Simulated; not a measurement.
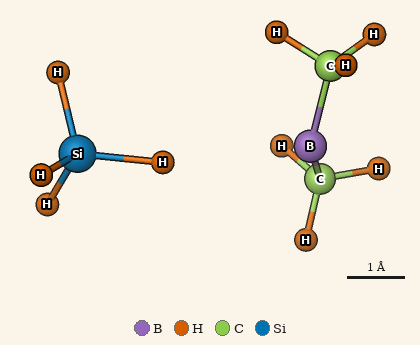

**Figure 1.** The starting structure (ball-and-stick view, seen at a tilt). Bond lengths as drawn: B–C 1.56 Å, C–H 1.11 to 1.12 Å and H–Si 1.50 to 1.51 Å.

## Run report: C2H10BSi, molecular dynamics (part 1 of 3)

The run: molecular dynamics of C2H10BSi, multiplicity 2. Method and program: UKS PBE/def2-SVP.

It belongs to a series of runs on one base structure; here: dynamics from the highest image of the converged band.

What the program printed:
```
Engine: dft, aarch64-unknown-linux-gnu
Functional definition: PBE
  parameter kappa = 0.804
  parameter beta = 0.06672455060314922
  exchange = pbe_x(kappa = kappa, mu = beta*pi^2/3)
  correlation = pbe_c(beta = beta)
1246 factors; their error is unknown
mean field evaluation 1: about -10763.7026 eV, gradient 4.7e1 eV
mean field evaluation 2: about -10752.5705 eV, gradient 6.2e1 eV
mean field evaluation 4: about -10775.1110 eV, gradient 1.5e0 eV
mean field evaluation 8: about -10775.1238 eV, gradient 1.8e-2 eV
mean field evaluation 16: about -10775.0630 eV, gradient 4.5e-5 eV
mean field -10775.06296668 eV, -395.9762604256 hartree, gradient 4.5e-5 eV, S^2 0.751825; 0 other end points of the search recorded, 0 dependent functions left out
the calculation of the forces begins
reference -10775.06301115 eV, -395.9762620597 hartree; 21, 20 occupied and 89, 90 virtual orbitals, 1246 factors
md step     0: t =     0.00 fs  T =   300.0 K  F+E_penalty+E_count = -10775.06296668 eV  E_kin = 0.465336 eV  conserved = -10774.59763069 eV  (29 SCF iters)
these checks for a lower state are left out or cut short: starts, cluster_reference, orbital_swaps, neighbouring_geometries, increment
1246 factors; their error is unknown
mean field -10775.05231299 eV, -395.9758689098 hartree, gradient 1.6e-5 eV, S^2 0.751845; 0 other end points of the search recorded, 0 dependent functions left out
the calculation of the forces begins
reference -10775.05235744 eV, -395.9758705430 hartree; 21, 20 occupied and 89, 90 virtual orbitals, 1246 factors
md step     1: t =     0.50 fs  T =   293.2 K  F+E_penalty+E_count = -10775.05231299 eV  E_kin = 0.454841 eV  conserved = -10774.59747234 eV  (31 SCF iters)
[... from here on the SCF iterations and repeated set-up lines of each step are left out, up to the last step ...]
md step     2: t =     1.00 fs  T =   274.5 K  F+E_penalty+E_count = -10775.02289786 eV  E_kin = 0.425835 eV  conserved = -10774.59706281 eV  (31 SCF iters)
md step     3: t =     1.50 fs  T =   248.0 K  F+E_penalty+E_count = -10774.98112715 eV  E_kin = 0.384607 eV  conserved = -10774.59652013 eV  (31 SCF iters)
md step     4: t =     2.00 fs  T =   218.9 K  F+E_penalty+E_count = -10774.93551504 eV  E_kin = 0.339522 eV  conserved = -10774.59599331 eV  (30 SCF iters)
md step     5: t =     2.50 fs  T =   192.6 K  F+E_penalty+E_count = -10774.89434597 eV  E_kin = 0.298727 eV  conserved = -10774.59561908 eV  (32 SCF iters)
md step     6: t =     3.00 fs  T =   172.8 K  F+E_penalty+E_count = -10774.86353023 eV  E_kin = 0.268051 eV  conserved = -10774.59547955 eV  (26 SCF iters)
md step     7: t =     3.50 fs  T =   161.0 K  F+E_penalty+E_count = -10774.84531265 eV  E_kin = 0.249734 eV  conserved = -10774.59557852 eV  (26 SCF iters)
md step     8: t =     4.00 fs  T =   156.2 K  F+E_penalty+E_count = -10774.83818839 eV  E_kin = 0.242338 eV  conserved = -10774.59585057 eV  (31 SCF iters)
md step     9: t =     4.50 fs  T =   155.8 K  F+E_penalty+E_count = -10774.83790140 eV  E_kin = 0.241708 eV  conserved = -10774.59619385 eV  (31 SCF iters)
md step    10: t =     5.00 fs  T =   156.4 K  F+E_penalty+E_count = -10774.83904504 eV  E_kin = 0.242541 eV  conserved = -10774.59650370 eV  (31 SCF iters)
md step    11: t =     5.50 fs  T =   154.8 K  F+E_penalty+E_count = -10774.83673725 eV  E_kin = 0.240043 eV  conserved = -10774.59669458 eV  (31 SCF iters)
md step    12: t =     6.00 fs  T =   149.1 K  F+E_penalty+E_count = -10774.82800372 eV  E_kin = 0.231293 eV  conserved = -10774.59671116 eV  (31 SCF iters)
md step    13: t =     6.50 fs  T =   139.3 K  F+E_penalty+E_count = -10774.81265929 eV  E_kin = 0.216120 eV  conserved = -10774.59653892 eV  (31 SCF iters)
md step    14: t =     7.00 fs  T =   127.2 K  F+E_penalty+E_count = -10774.79350257 eV  E_kin = 0.197284 eV  conserved = -10774.59621831 eV  (32 SCF iters)
md step    15: t =     7.50 fs  T =   115.9 K  F+E_penalty+E_count = -10774.77563014 eV  E_kin = 0.179781 eV  conserved = -10774.59584963 eV  (32 SCF iters)
md step    16: t =     8.00 fs  T =   109.1 K  F+E_penalty+E_count = -10774.76484036 eV  E_kin = 0.169272 eV  conserved = -10774.59556799 eV  (31 SCF iters)
md step    17: t =     8.50 fs  T =   109.6 K  F+E_penalty+E_count = -10774.76552099 eV  E_kin = 0.170028 eV  conserved = -10774.59549257 eV  (32 SCF iters)
md step    18: t =     9.00 fs  T =   118.1 K  F+E_penalty+E_count = -10774.77883333 eV  E_kin = 0.183168 eV  conserved = -10774.59566572 eV  (30 SCF iters)
md step    19: t =     9.50 fs  T =   132.8 K  F+E_penalty+E_count = -10774.80207255 eV  E_kin = 0.206043 eV  conserved = -10774.59602933 eV  (31 SCF iters)
md step    20: t =    10.00 fs  T =   150.3 K  F+E_penalty+E_count = -10774.82955858 eV  E_kin = 0.233105 eV  conserved = -10774.59645391 eV  (30 SCF iters)
md step    21: t =    10.50 fs  T =   166.2 K  F+E_penalty+E_count = -10774.85464337 eV  E_kin = 0.257849 eV  conserved = -10774.59679419 eV  (30 SCF iters)
md step    22: t =    11.00 fs  T =   177.3 K  F+E_penalty+E_count = -10774.87195946 eV  E_kin = 0.275013 eV  conserved = -10774.59694629 eV  (30 SCF iters)
md step    23: t =    11.50 fs  T =   181.9 K  F+E_penalty+E_count = -10774.87905806 eV  E_kin = 0.282183 eV  conserved = -10774.59687541 eV  (30 SCF iters)
md step    24: t =    12.00 fs  T =   180.7 K  F+E_penalty+E_count = -10774.87697441 eV  E_kin = 0.280355 eV  conserved = -10774.59661925 eV  (31 SCF iters)
md step    25: t =    12.50 fs  T =   176.2 K  F+E_penalty+E_count = -10774.86964919 eV  E_kin = 0.273376 eV  conserved = -10774.59627323 eV  (30 SCF iters)
md step    26: t =    13.00 fs  T =   171.8 K  F+E_penalty+E_count = -10774.86243642 eV  E_kin = 0.266475 eV  conserved = -10774.59596191 eV  (31 SCF iters)
md step    27: t =    13.50 fs  T =   170.4 K  F+E_penalty+E_count = -10774.86016452 eV  E_kin = 0.264367 eV  conserved = -10774.59579714 eV  (30 SCF iters)
md step    28: t =    14.00 fs  T =   173.8 K  F+E_penalty+E_count = -10774.86539988 eV  E_kin = 0.269564 eV  conserved = -10774.59583580 eV  (30 SCF iters)
md step    29: t =    14.50 fs  T =   181.5 K  F+E_penalty+E_count = -10774.87755054 eV  E_kin = 0.281490 eV  conserved = -10774.59606031 eV  (30 SCF iters)
md step    30: t =    15.00 fs  T =   191.3 K  F+E_penalty+E_count = -10774.89312583 eV  E_kin = 0.296736 eV  conserved = -10774.59638960 eV  (30 SCF iters)
md step    31: t =    15.50 fs  T =   200.0 K  F+E_penalty+E_count = -10774.90698059 eV  E_kin = 0.310266 eV  conserved = -10774.59671470 eV  (30 SCF iters)
md step    32: t =    16.00 fs  T =   204.4 K  F+E_penalty+E_count = -10774.91400808 eV  E_kin = 0.317069 eV  conserved = -10774.59693957 eV  (30 SCF iters)
md step    33: t =    16.50 fs  T =   202.2 K  F+E_penalty+E_count = -10774.91069815 eV  E_kin = 0.313702 eV  conserved = -10774.59699591 eV  (30 SCF iters)
md step    34: t =    17.00 fs  T =   193.0 K  F+E_penalty+E_count = -10774.89622918 eV  E_kin = 0.299375 eV  conserved = -10774.59685397 eV  (30 SCF iters)
md step    35: t =    17.50 fs  T =   178.2 K  F+E_penalty+E_count = -10774.87293822 eV  E_kin = 0.276411 eV  conserved = -10774.59652699 eV  (31 SCF iters)
md step    36: t =    18.00 fs  T =   161.2 K  F+E_penalty+E_count = -10774.84608616 eV  E_kin = 0.250008 eV  conserved = -10774.59607767 eV  (32 SCF iters)
md step    37: t =    18.50 fs  T =   146.5 K  F+E_penalty+E_count = -10774.82281885 eV  E_kin = 0.227198 eV  conserved = -10774.59562054 eV  (31 SCF iters)
md step    38: t =    19.00 fs  T =   138.6 K  F+E_penalty+E_count = -10774.81033864 eV  E_kin = 0.215040 eV  conserved = -10774.59529913 eV  (32 SCF iters)
md step    39: t =    19.50 fs  T =   140.8 K  F+E_penalty+E_count = -10774.81366185 eV  E_kin = 0.218426 eV  conserved = -10774.59523632 eV  (27 SCF iters)
md step    40: t =    20.00 fs  T =   153.6 K  F+E_penalty+E_count = -10774.83373868 eV  E_kin = 0.238263 eV  conserved = -10774.59547614 eV  (33 SCF iters)
md step    41: t =    20.50 fs  T =   174.6 K  F+E_penalty+E_count = -10774.86680334 eV  E_kin = 0.270849 eV  conserved = -10774.59595461 eV  (31 SCF iters)
md step    42: t =    21.00 fs  T =   199.1 K  F+E_penalty+E_count = -10774.90537794 eV  E_kin = 0.308856 eV  conserved = -10774.59652155 eV  (31 SCF iters)
md step    43: t =    21.50 fs  T =   221.5 K  F+E_penalty+E_count = -10774.94059728 eV  E_kin = 0.343596 eV  conserved = -10774.59700149 eV  (32 SCF iters)
md step    44: t =    22.00 fs  T =   237.0 K  F+E_penalty+E_count = -10774.96493606 eV  E_kin = 0.367678 eV  conserved = -10774.59725829 eV  (31 SCF iters)
md step    45: t =    22.50 fs  T =   243.1 K  F+E_penalty+E_count = -10774.97433357 eV  E_kin = 0.377095 eV  conserved = -10774.59723881 eV  (32 SCF iters)
md step    46: t =    23.00 fs  T =   239.9 K  F+E_penalty+E_count = -10774.96904286 eV  E_kin = 0.372061 eV  conserved = -10774.59698195 eV  (31 SCF iters)
md step    47: t =    23.50 fs  T =   229.8 K  F+E_penalty+E_count = -10774.95304663 eV  E_kin = 0.356451 eV  conserved = -10774.59659595 eV  (31 SCF iters)
md step    48: t =    24.00 fs  T =   216.7 K  F+E_penalty+E_count = -10774.93236568 eV  E_kin = 0.336146 eV  conserved = -10774.59622017 eV  (31 SCF iters)
md step    49: t =    24.50 fs  T =   204.3 K  F+E_penalty+E_count = -10774.91290468 eV  E_kin = 0.316934 eV  conserved = -10774.59597037 eV  (30 SCF iters)
md step    50: t =    25.00 fs  T =   195.2 K  F+E_penalty+E_count = -10774.89863227 eV  E_kin = 0.302730 eV  conserved = -10774.59590229 eV  (31 SCF iters)
md step    51: t =    25.50 fs  T =   190.0 K  F+E_penalty+E_count = -10774.89068859 eV  E_kin = 0.294689 eV  conserved = -10774.59599989 eV  (31 SCF iters)
md step    52: t =    26.00 fs  T =   187.9 K  F+E_penalty+E_count = -10774.88759069 eV  E_kin = 0.291393 eV  conserved = -10774.59619772 eV  (30 SCF iters)
md step    53: t =    26.50 fs  T =   186.8 K  F+E_penalty+E_count = -10774.88622364 eV  E_kin = 0.289807 eV  conserved = -10774.59641641 eV  (31 SCF iters)
md step    54: t =    27.00 fs  T =   184.7 K  F+E_penalty+E_count = -10774.88308835 eV  E_kin = 0.286499 eV  conserved = -10774.59658933 eV  (30 SCF iters)
md step    55: t =    27.50 fs  T =   179.7 K  F+E_penalty+E_count = -10774.87538684 eV  E_kin = 0.278716 eV  conserved = -10774.59667134 eV  (31 SCF iters)
md step    56: t =    28.00 fs  T =   170.9 K  F+E_penalty+E_count = -10774.86177995 eV  E_kin = 0.265143 eV  conserved = -10774.59663659 eV  (31 SCF iters)
md step    57: t =    28.50 fs  T =   158.8 K  F+E_penalty+E_count = -10774.84280853 eV  E_kin = 0.246326 eV  conserved = -10774.59648270 eV  (31 SCF iters)
md step    58: t =    29.00 fs  T =   144.9 K  F+E_penalty+E_count = -10774.82092546 eV  E_kin = 0.224688 eV  conserved = -10774.59623742 eV  (32 SCF iters)
md step    59: t =    29.50 fs  T =   131.6 K  F+E_penalty+E_count = -10774.80002018 eV  E_kin = 0.204056 eV  conserved = -10774.59596462 eV  (31 SCF iters)
md step    60: t =    30.00 fs  T =   121.6 K  F+E_penalty+E_count = -10774.78438246 eV  E_kin = 0.188630 eV  conserved = -10774.59575275 eV  (31 SCF iters)
md step    61: t =    30.50 fs  T =   117.1 K  F+E_penalty+E_count = -10774.77732807 eV  E_kin = 0.181649 eV  conserved = -10774.59567864 eV  (31 SCF iters)
md step    62: t =    31.00 fs  T =   118.8 K  F+E_penalty+E_count = -10774.78001417 eV  E_kin = 0.184242 eV  conserved = -10774.59577178 eV  (32 SCF iters)
md step    63: t =    31.50 fs  T =   125.7 K  F+E_penalty+E_count = -10774.79099028 eV  E_kin = 0.194992 eV  conserved = -10774.59599848 eV  (32 SCF iters)
md step    64: t =    32.00 fs  T =   135.7 K  F+E_penalty+E_count = -10774.80672033 eV  E_kin = 0.210444 eV  conserved = -10774.59627601 eV  (31 SCF iters)
md step    65: t =    32.50 fs  T =   145.9 K  F+E_penalty+E_count = -10774.82286663 eV  E_kin = 0.226361 eV  conserved = -10774.59650576 eV  (31 SCF iters)
md step    66: t =    33.00 fs  T =   154.2 K  F+E_penalty+E_count = -10774.83582744 eV  E_kin = 0.239220 eV  conserved = -10774.59660773 eV  (32 SCF iters)
md step    67: t =    33.50 fs  T =   159.5 K  F+E_penalty+E_count = -10774.84397509 eV  E_kin = 0.247425 eV  conserved = -10774.59655016 eV  (31 SCF iters)
md step    68: t =    34.00 fs  T =   162.3 K  F+E_penalty+E_count = -10774.84816432 eV  E_kin = 0.251806 eV  conserved = -10774.59635789 eV  (31 SCF iters)
md step    69: t =    34.50 fs  T =   164.5 K  F+E_penalty+E_count = -10774.85134291 eV  E_kin = 0.255236 eV  conserved = -10774.59610661 eV  (31 SCF iters)
md step    70: t =    35.00 fs  T =   168.6 K  F+E_penalty+E_count = -10774.85737358 eV  E_kin = 0.261476 eV  conserved = -10774.59589739 eV  (32 SCF iters)
md step    71: t =    35.50 fs  T =   176.4 K  F+E_penalty+E_count = -10774.86946937 eV  E_kin = 0.273650 eV  conserved = -10774.59581891 eV  (31 SCF iters)
md step    72: t =    36.00 fs  T =   188.8 K  F+E_penalty+E_count = -10774.88882202 eV  E_kin = 0.292909 eV  conserved = -10774.59591309 eV  (31 SCF iters)
md step    73: t =    36.50 fs  T =   204.9 K  F+E_penalty+E_count = -10774.91395161 eV  E_kin = 0.317792 eV  conserved = -10774.59615969 eV  (31 SCF iters)
md step    74: t =    37.00 fs  T =   222.1 K  F+E_penalty+E_count = -10774.94100878 eV  E_kin = 0.344521 eV  conserved = -10774.59648756 eV  (31 SCF iters)
md step    75: t =    37.50 fs  T =   237.3 K  F+E_penalty+E_count = -10774.96485966 eV  E_kin = 0.368053 eV  conserved = -10774.59680702 eV  (31 SCF iters)
md step    76: t =    38.00 fs  T =   247.2 K  F+E_penalty+E_count = -10774.98049747 eV  E_kin = 0.383461 eV  conserved = -10774.59703604 eV  (31 SCF iters)
md step    77: t =    38.50 fs  T =   249.6 K  F+E_penalty+E_count = -10774.98433455 eV  E_kin = 0.387214 eV  conserved = -10774.59712069 eV  (31 SCF iters)
md step    78: t =    39.00 fs  T =   243.7 K  F+E_penalty+E_count = -10774.97507604 eV  E_kin = 0.378036 eV  conserved = -10774.59703972 eV  (31 SCF iters)
md step    79: t =    39.50 fs  T =   230.3 K  F+E_penalty+E_count = -10774.95406254 eV  E_kin = 0.357255 eV  conserved = -10774.59680762 eV  (30 SCF iters)
md step    80: t =    40.00 fs  T =   211.8 K  F+E_penalty+E_count = -10774.92503228 eV  E_kin = 0.328559 eV  conserved = -10774.59647365 eV  (30 SCF iters)
md step    81: t =    40.50 fs  T =   191.6 K  F+E_penalty+E_count = -10774.89330974 eV  E_kin = 0.297191 eV  conserved = -10774.59611866 eV  (31 SCF iters)
md step    82: t =    41.00 fs  T =   173.2 K  F+E_penalty+E_count = -10774.86453187 eV  E_kin = 0.268700 eV  conserved = -10774.59583192 eV  (32 SCF iters)
md step    83: t =    41.50 fs  T =   159.6 K  F+E_penalty+E_count = -10774.84324441 eV  E_kin = 0.247560 eV  conserved = -10774.59568419 eV  (32 SCF iters)
md step    84: t =    42.00 fs  T =   152.2 K  F+E_penalty+E_count = -10774.83179929 eV  E_kin = 0.236096 eV  conserved = -10774.59570372 eV  (31 SCF iters)
md step    85: t =    42.50 fs  T =   150.9 K  F+E_penalty+E_count = -10774.82990739 eV  E_kin = 0.234035 eV  conserved = -10774.59587221 eV  (32 SCF iters)
md step    86: t =    43.00 fs  T =   154.0 K  F+E_penalty+E_count = -10774.83494125 eV  E_kin = 0.238811 eV  conserved = -10774.59613017 eV  (32 SCF iters)
md step    87: t =    43.50 fs  T =   158.9 K  F+E_penalty+E_count = -10774.84287348 eV  E_kin = 0.246478 eV  conserved = -10774.59639502 eV  (32 SCF iters)
md step    88: t =    44.00 fs  T =   163.1 K  F+E_penalty+E_count = -10774.84958194 eV  E_kin = 0.252999 eV  conserved = -10774.59658290 eV  (32 SCF iters)
md step    89: t =    44.50 fs  T =   164.7 K  F+E_penalty+E_count = -10774.85216492 eV  E_kin = 0.255531 eV  conserved = -10774.59663422 eV  (32 SCF iters)
md step    90: t =    45.00 fs  T =   163.3 K  F+E_penalty+E_count = -10774.84985258 eV  E_kin = 0.253314 eV  conserved = -10774.59653870 eV  (30 SCF iters)
md step    91: t =    45.50 fs  T =   159.8 K  F+E_penalty+E_count = -10774.84415715 eV  E_kin = 0.247816 eV  conserved = -10774.59634098 eV  (31 SCF iters)
md step    92: t =    46.00 fs  T =   156.0 K  F+E_penalty+E_count = -10774.83817143 eV  E_kin = 0.242048 eV  conserved = -10774.59612346 eV  (32 SCF iters)
md step    93: t =    46.50 fs  T =   154.3 K  F+E_penalty+E_count = -10774.83528158 eV  E_kin = 0.239306 eV  conserved = -10774.59597578 eV  (32 SCF iters)
md step    94: t =    47.00 fs  T =   155.9 K  F+E_penalty+E_count = -10774.83780257 eV  E_kin = 0.241850 eV  conserved = -10774.59595295 eV  (32 SCF iters)
md step    95: t =    47.50 fs  T =   161.2 K  F+E_penalty+E_count = -10774.84609841 eV  E_kin = 0.250037 eV  conserved = -10774.59606103 eV  (33 SCF iters)
md step    96: t =    48.00 fs  T =   169.1 K  F+E_penalty+E_count = -10774.85848101 eV  E_kin = 0.262224 eV  conserved = -10774.59625678 eV  (32 SCF iters)
md step    97: t =    48.50 fs  T =   177.5 K  F+E_penalty+E_count = -10774.87186986 eV  E_kin = 0.275400 eV  conserved = -10774.59646983 eV  (32 SCF iters)
md step    98: t =    49.00 fs  T =   184.5 K  F+E_penalty+E_count = -10774.88288475 eV  E_kin = 0.286254 eV  conserved = -10774.59663116 eV  (32 SCF iters)
md step    99: t =    49.50 fs  T =   188.4 K  F+E_penalty+E_count = -10774.88893912 eV  E_kin = 0.292245 eV  conserved = -10774.59669397 eV  (33 SCF iters)
md step   100: t =    50.00 fs  T =   188.5 K  F+E_penalty+E_count = -10774.88899463 eV  E_kin = 0.292352 eV  conserved = -10774.59664224 eV  (33 SCF iters)
md step   101: t =    50.50 fs  T =   185.2 K  F+E_penalty+E_count = -10774.88381446 eV  E_kin = 0.287320 eV  conserved = -10774.59649451 eV  (32 SCF iters)
md step   102: t =    51.00 fs  T =   180.1 K  F+E_penalty+E_count = -10774.87567352 eV  E_kin = 0.279374 eV  conserved = -10774.59629931 eV  (32 SCF iters)
md step   103: t =    51.50 fs  T =   175.0 K  F+E_penalty+E_count = -10774.86758896 eV  E_kin = 0.271464 eV  conserved = -10774.59612449 eV  (31 SCF iters)
md step   104: t =    52.00 fs  T =   171.6 K  F+E_penalty+E_count = -10774.86225943 eV  E_kin = 0.266226 eV  conserved = -10774.59603329 eV  (31 SCF iters)
md step   105: t =    52.50 fs  T =   170.9 K  F+E_penalty+E_count = -10774.86107892 eV  E_kin = 0.265020 eV  conserved = -10774.59605855 eV  (31 SCF iters)
md step   106: t =    53.00 fs  T =   172.4 K  F+E_penalty+E_count = -10774.86363299 eV  E_kin = 0.267446 eV  conserved = -10774.59618693 eV  (31 SCF iters)
md step   107: t =    53.50 fs  T =   175.1 K  F+E_penalty+E_count = -10774.86790131 eV  E_kin = 0.271533 eV  conserved = -10774.59636799 eV  (33 SCF iters)
md step   108: t =    54.00 fs  T =   177.0 K  F+E_penalty+E_count = -10774.87104545 eV  E_kin = 0.274511 eV  conserved = -10774.59653450 eV  (32 SCF iters)
md step   109: t =    54.50 fs  T =   176.5 K  F+E_penalty+E_count = -10774.87045165 eV  E_kin = 0.273824 eV  conserved = -10774.59662763 eV  (31 SCF iters)
md step   110: t =    55.00 fs  T =   172.8 K  F+E_penalty+E_count = -10774.86467778 eV  E_kin = 0.268070 eV  conserved = -10774.59660734 eV  (32 SCF iters)
md step   111: t =    55.50 fs  T =   166.1 K  F+E_penalty+E_count = -10774.85408770 eV  E_kin = 0.257625 eV  conserved = -10774.59646235 eV  (32 SCF iters)
md step   112: t =    56.00 fs  T =   157.8 K  F+E_penalty+E_count = -10774.84101447 eV  E_kin = 0.244796 eV  conserved = -10774.59621841 eV  (31 SCF iters)
md step   113: t =    56.50 fs  T =   150.5 K  F+E_penalty+E_count = -10774.82934019 eV  E_kin = 0.233403 eV  conserved = -10774.59593708 eV  (31 SCF iters)
md step   114: t =    57.00 fs  T =   146.9 K  F+E_penalty+E_count = -10774.82350923 eV  E_kin = 0.227806 eV  conserved = -10774.59570312 eV  (31 SCF iters)
md step   115: t =    57.50 fs  T =   149.3 K  F+E_penalty+E_count = -10774.82719685 eV  E_kin = 0.231600 eV  conserved = -10774.59559647 eV  (32 SCF iters)
```

The PBE/def2-SVP dynamics run behind this (14 atoms in its input) needed 5.3 min on 4 threads of Arm Neoverse V2, with a peak memory of 0.16 GiB. Launch command: `dft run input.yaml --threads 4 --pin off --max-ram 5120MiB --backend cpu --events-out ev --progress --plain --runs-dir out`. The host was shared, so the time is rough. The program was a development build.
